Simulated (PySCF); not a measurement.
## Electronic structure of C₂H₁₂N₂OSi₂ in real space

```json
{"atom": "Si", "x (Å)": "0.3954", "y (Å)": "-0.6394", "z (Å)": "-0.4517"}
{"atom": "N", "x (Å)": "1.3485", "y (Å)": "0.1582", "z (Å)": "0.7573"}
{"atom": "Si", "x (Å)": "3.0144", "y (Å)": "0.6619", "z (Å)": "0.6839"}
{"atom": "O", "x (Å)": "0.3711", "y (Å)": "-2.3048", "z (Å)": "-0.3885"}
{"atom": "N", "x (Å)": "-1.2322", "y (Å)": "-0.0925", "z (Å)": "-0.2256"}
{"atom": "C", "x (Å)": "-1.5527", "y (Å)": "1.2761", "z (Å)": "0.0937"}
{"atom": "C", "x (Å)": "-2.3545", "y (Å)": "-0.8522", "z (Å)": "-0.7196"}
{"atom": "H", "x (Å)": "1.0544", "y (Å)": "-0.3724", "z (Å)": "-1.7572"}
{"atom": "H", "x (Å)": "0.8975", "y (Å)": "0.2457", "z (Å)": "1.6658"}
{"atom": "H", "x (Å)": "3.4458", "y (Å)": "0.5851", "z (Å)": "-0.7410"}
{"atom": "H", "x (Å)": "3.1692", "y (Å)": "2.0662", "z (Å)": "1.1792"}
{"atom": "H", "x (Å)": "3.9198", "y (Å)": "-0.1969", "z (Å)": "1.5120"}
{"atom": "H", "x (Å)": "-0.0032", "y (Å)": "-2.6902", "z (Å)": "0.4095"}
{"atom": "H", "x (Å)": "-0.6584", "y (Å)": "1.8087", "z (Å)": "0.4469"}
{"atom": "H", "x (Å)": "-1.9532", "y (Å)": "1.8305", "z (Å)": "-0.7790"}
{"atom": "H", "x (Å)": "-2.3186", "y (Å)": "1.3329", "z (Å)": "0.8910"}
{"atom": "H", "x (Å)": "-3.1618", "y (Å)": "-0.9105", "z (Å)": "0.0355"}
{"atom": "H", "x (Å)": "-2.7971", "y (Å)": "-0.4073", "z (Å)": "-1.6335"}
{"atom": "H", "x (Å)": "-2.0440", "y (Å)": "-1.8782", "z (Å)": "-0.9618"}
```

Geometry: PBE0-D3(BJ)/def2-SVP.

Method: PBE0/pcSseg-1, SCF density, gas phase, non-relativistic in PySCF 2.14.0.

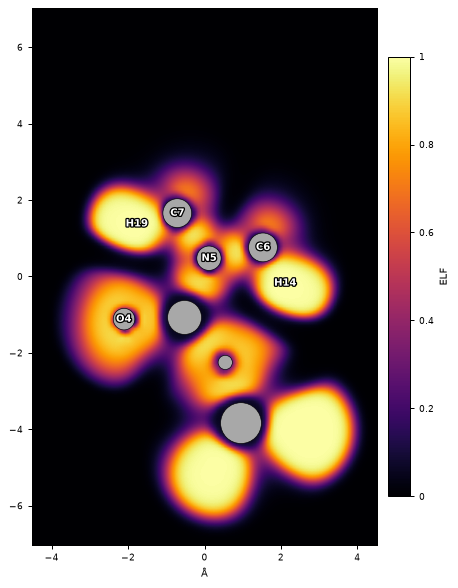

Figure 1. Electron localisation function on the plane of atoms C6, N5 and C7. Grey discs cover the atomic cores.

### Read the bonding off the picture.

- Atoms in the plane: O, N, C and H.
- C–N (1.44 Å): the ELF peaks at about 0.90 between the atoms, as expected for localised, covalent bonding.
- C–H (1.10 Å): the ELF climbs to about 1 towards the hydrogen, as it does in any bond to H: an ordinary covalent bond to hydrogen.
- The ELF also peaks beside N2 and O4, away from the bonds: lone-pair regions.

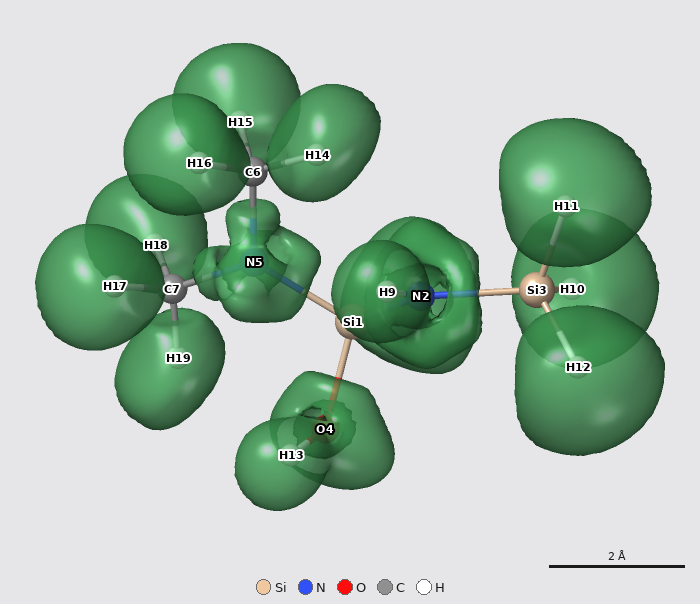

Figure 2. Isosurface of the ELF at 0.75 (green), seen at a tilt. Only the valence region is drawn (cores and ρ < 0.01 e/Å³ removed).

### What do the ELF domains correspond to?

At this value the surface marks out ten regions around hydrogen nuclei, one region on N in which the atom's valence shell and bonds are merged, one joined region spread over several atoms (H, N), in which their bonds and any lone pairs are merged and one joined region spread over several atoms (H, O), in which their bonds and any lone pairs are merged. Along the contacts the grid gives the following. Si–O (1.67 Å): the ELF peaks at about 0.90 between the atoms; a polar covalent bond.

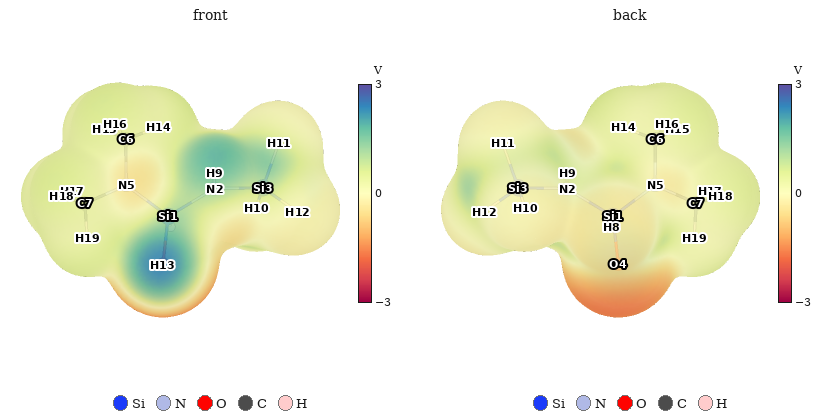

Figure 3. The electrostatic potential painted on the density surface at 0.002 e/bohr³, seen from the front and from behind; red is negative and blue positive.

### Which sites attract a positive test charge, and which a negative one?

A positive charge is drawn to the negative regions and a negative charge to the positive ones. The most negative region (about −1.7 V) lies over O4, the most positive (about +2.3 V) over H13. O4 is a likely acceptor of a hydrogen bond.

### What dipole moment does the calculation give?

Its dipole moment is 2.55 D.

Timing: the PBE0/pcSseg-1 NMR shielding run behind this (19 atoms in its input) needed 42 s (wall time) on one thread of Arm Neoverse V1, with a peak memory of 1.1 GiB. The host was shared with other jobs.
